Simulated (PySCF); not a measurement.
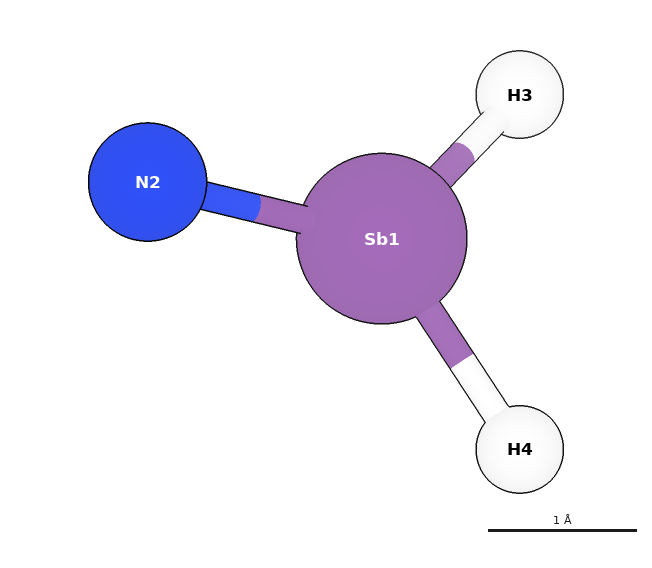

Numbered structure. The computed structure is the end point of a PBE0/def2-TZVP with core potentials optimisation.

List the bonds and their lengths.

```
  bond  length (Å)
Sb1–N2       1.832
Sb1–H3       1.704
Sb1–H4       1.704
```

Timing: the calculation behind this (4 atoms in its input) needed 15 s of wall time on 4 threads (processor not recorded).
